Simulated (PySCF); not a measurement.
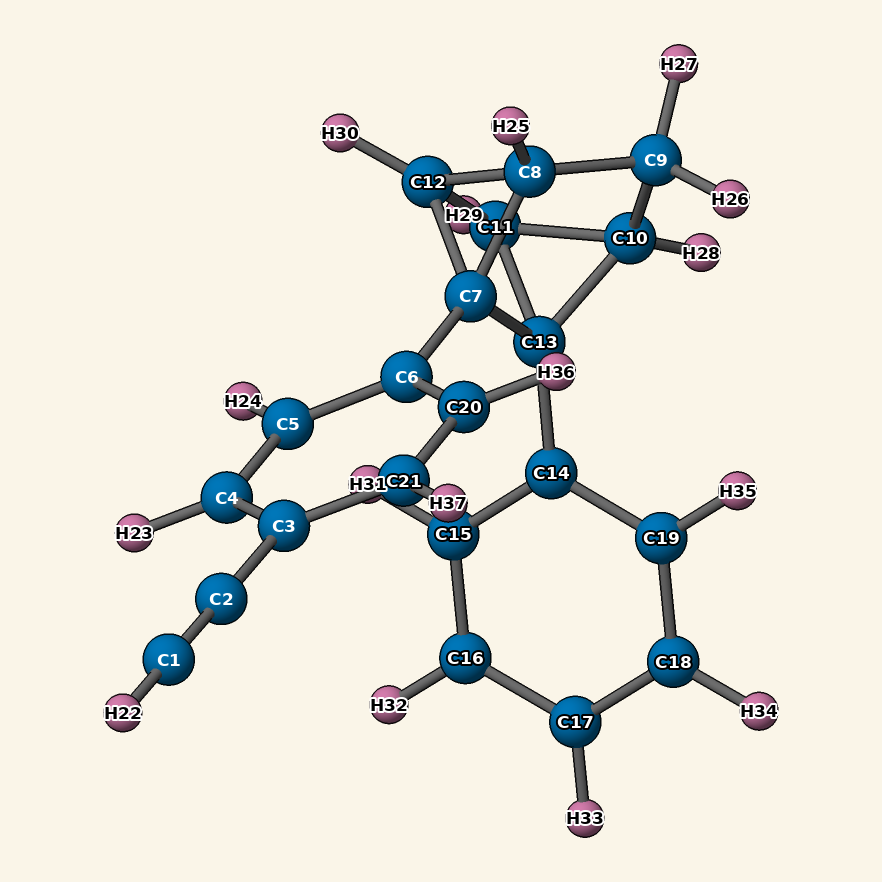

The questions are on isotropic NMR shieldings of the C atoms. The geometry was computed by an optimisation with GFN2-xTB. No frequency run is at hand to confirm it as a minimum. Properties computed with GIAO OPBE/pcSseg-1 NMR shielding, non-relativistic, gas phase (PySCF 2.14.0).

**Which C atom is the most shielded (lowest chemical shift)?**

C11 (163.4 ppm).

**Which C atom is the least shielded (highest chemical shift)?**

C6 (53.1 ppm).

**How wide is the range of C shifts?**

110.3 ppm.

Give the isotropic NMR shieldings of the C atoms atom by atom.

```tsv
atom	σ (ppm)
C1	105.2
C2	100.0
C3	70.7
C4	57.4
C5	57.2
C6	53.1
C7	146.5
C8	153.5
C9	150.7
C10	153.7
C11	163.4
C12	163.0
C13	146.2
C14	54.2
C15	57.6
C16	62.1
C17	62.8
C18	61.8
C19	58.6
C20	58.6
C21	56.5
```

Timing: the OPBE/pcSseg-1 NMR shielding run behind this (37 atoms in its input) needed 97 s on one thread of Arm Neoverse N1, with a peak memory of 0.68 GiB. The host was shared with other jobs, which can slow a run.
